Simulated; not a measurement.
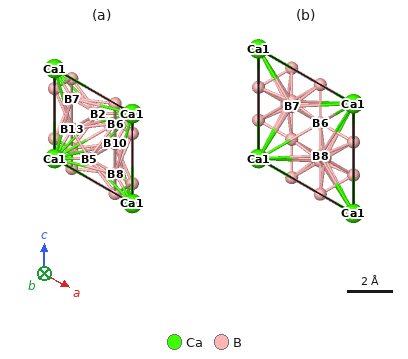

The structure of solid CaB₁₂ (a generated structure, set up in Im-3m) (coarse preliminary run) before (left) and after (right) a relaxation, at one scale.

The picture is a ball-and-stick view of the cell of the calculation, seen along the b axis.

All numbers below come from DFT PBE, scalar-relativistic, plane waves, PAW.

The input:
```yaml
crystal:
  lattice:
    - [-2.48261008, 2.48261008, 2.48261008]
    - [2.48261008, -2.48261008, 2.48261008]
    - [2.48261008, 2.48261008, -2.48261008]
  atoms:
    - { symbol: Ca, position: [0.0, 0.0, 0.0] }
    - { symbol: B, position: [0.55702922, 0.77851461, 0.77851461] }
    - { symbol: B, position: [0.0, 0.77851461, 0.22148539] }
    - { symbol: B, position: [0.0, 0.22148539, 0.77851461] }
    - { symbol: B, position: [0.44297078, 0.22148539, 0.22148539] }
    - { symbol: B, position: [0.77851461, 0.55702922, 0.77851461] }
    - { symbol: B, position: [0.22148539, 0.0, 0.77851461] }
    - { symbol: B, position: [0.77851461, 0.0, 0.22148539] }
    - { symbol: B, position: [0.22148539, 0.44297078, 0.22148539] }
    - { symbol: B, position: [0.77851461, 0.77851461, 0.55702922] }
    - { symbol: B, position: [0.77851461, 0.22148539, 0.0] }
    - { symbol: B, position: [0.22148539, 0.77851461, 0.0] }
    - { symbol: B, position: [0.22148539, 0.22148539, 0.44297078] }
basis:
  ecutwfc: 420
kpoints:
  mp_grid: { grid: [6, 6, 6] }
hamiltonian:
  xc: pbe
scf:
  occupations: { method: gaussian, width: 0.1 }
  lower_state_search: "off"
output:
  forces: true
  stress: true
  eigenvalues: true
relax:
  adjacent_minimum: "off"
  f_tol: 0.04
  max_steps: 70
  cell: { stress_tol: 0.4 }
```

Command:
```bash
dft run input.yaml --threads 1 --pin off --max-ram 2048MiB --backend cpu --events-out ev --progress --plain --runs-dir out
```

> What changed between the two?

The energy falls by 70.155 eV per cell of the calculation in 12 accepted moves (15 points after the start). Largest force component: 13 eV/Å at the start, 0.00098 eV/Å at the end. The pressure goes from 356.26 to −0.08 GPa. The line search rejected the trial step at point 10 of the run, counted from 0. The SCF was repeated twice at an unchanged geometry on a basis and grid sized afresh for the cell, which shifted the energy by 0.828 eV per cell of the calculation at most. The largest moves relative to the cell, 1.10 Å, are those of 12 atoms (B2, B3, B4, B5 and others). B5 goes along [2 1 1]. Ca stays in place. The drawn cell changes as follows: a = b = c 4.300 → 5.242 Å (+21.9 %); the volume changes by +81.2 %. Some distances before and after: B10–B11 2.199 → 4.232 Å, Ca1–B10 1.555 → 2.993 Å, B2–B10 1.555 → 2.993 Å, B10–B11 (another image) 2.766 → 1.821 Å. Near contacts open: B2–B10 (1.56 → 2.99 Å), B2–B11 (1.56 → 2.99 Å), B2–B6 (1.56 → 2.99 Å), B2–B8 (1.56 → 2.99 Å). Among the angles between lasting bonds that change: B7–B2–B13 106.8° → 166.4°, Ca1–B2–B7 126.6° → 83.2°, B7–B2–B9 88.8° → 62.1°. The space group stays Im-3m (No. 229).

Run time: the PBE cell relaxation behind this (13 atoms in its input) took 40 s on one thread of Intel Xeon Platinum 8488C (Sapphire Rapids), with a peak memory of 0.45 GiB. The host was shared with other jobs. The program was a development build.
